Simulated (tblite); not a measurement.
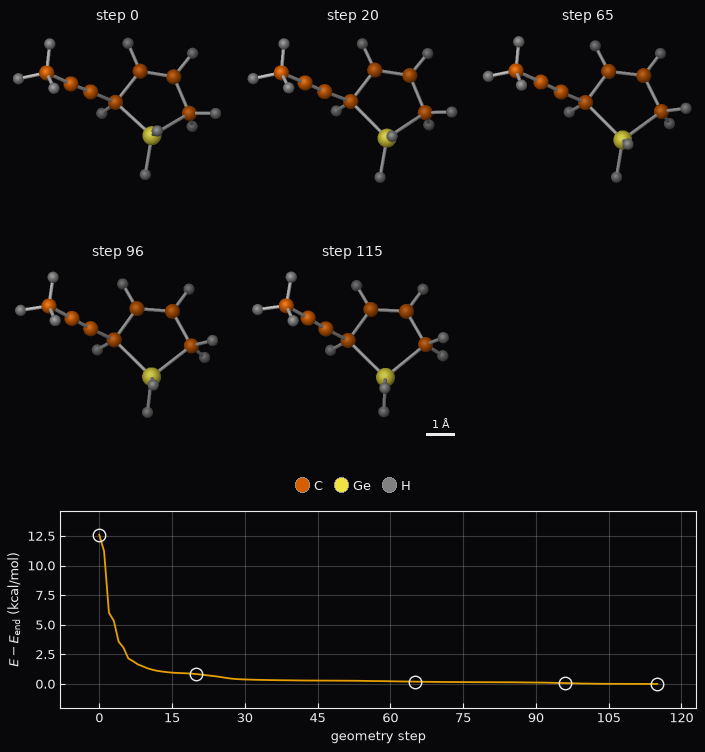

Frames of a relaxation of C7H10Ge, marked on the history of the run. Style: ball-and-stick. Shown from a free direction.

Computed with GFN2-xTB geometry optimisation, gas phase in tblite 0.8.0. 

Question: What happens along the run?

Answer: The largest move after the best rigid fit is that of an H atom, 0.87 Å. By element the largest moves are H 0.87 Å, C 0.40 Å, Ge 0.31 Å. Near-neighbour distances that change, for instance: C–H 1.135 → 1.082 Å, C–C 1.499 → 1.448 Å, C–C 1.273 → 1.322 Å, C–Ge 1.972 → 2.006 Å. Among the angles between lasting bonds that change: H–Ge–H 115.7° → 106.9°, C–C–Ge 107.8° → 113.8°, C–C–H 115.4° → 109.7°. Among other motions, torsion angles change about C–Ge by about 30°, C–Ge by about 25°, C–C by about 25°. The energy falls by 12.6 kcal/mol in 115 geometry steps. From step 0 to 20: an H atom moves most (0.20 Å), energy −11.8 kcal/mol. From step 20 to 65: an H atom moves most (0.32 Å), energy −0.64 kcal/mol. From step 65 to 96: an H atom moves most (0.35 Å), energy −0.12 kcal/mol. From step 96 to 115: an H atom moves most (0.29 Å), energy −0.08 kcal/mol.

Timing: the GFN2-xTB geometry optimisation behind this (18 atoms in its input) needed 2.6 s of wall time on one thread of Intel Xeon at 2.5 GHz, with a peak memory of 0.18 GiB. The host was shared, so the time is rough.
